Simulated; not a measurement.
# Relaxation around Be on the Al site in AlN

Be on the Al site in AlN, a crystal with space group P6₃mc: neutral, in a supercell of 96 atoms whose total spin moment was set to 1 μB. The atoms were relaxed with LDA.

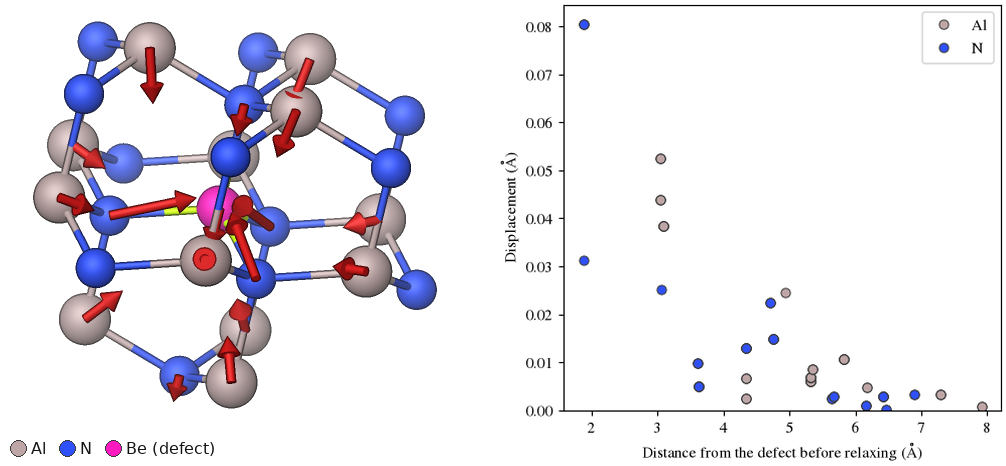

Left: the surroundings of the defect before relaxing, with arrows 19 times as long as the displacements. Right: how far each other atom moves.

The nearest neighbours of the Be atom are four N. Their distance from it shrinks from 1.88 to 1.81 Å on average. They don't all do so alike: afterwards they lie between 1.78 and 1.90 Å away. The largest displacement of another atom is 0.08 Å; beyond 4.9 Å, half the shortest distance between a defect and its periodic image, no atom moves by more than 0.02 Å.

Measured cost: 2.6 min on 4 threads of Arm Neoverse N1, shared host (relaxation of atoms, LDA, spin-polarised, BeAl47N48, 96 atoms, k-mesh 1×1×1, cutoff 420 eV).
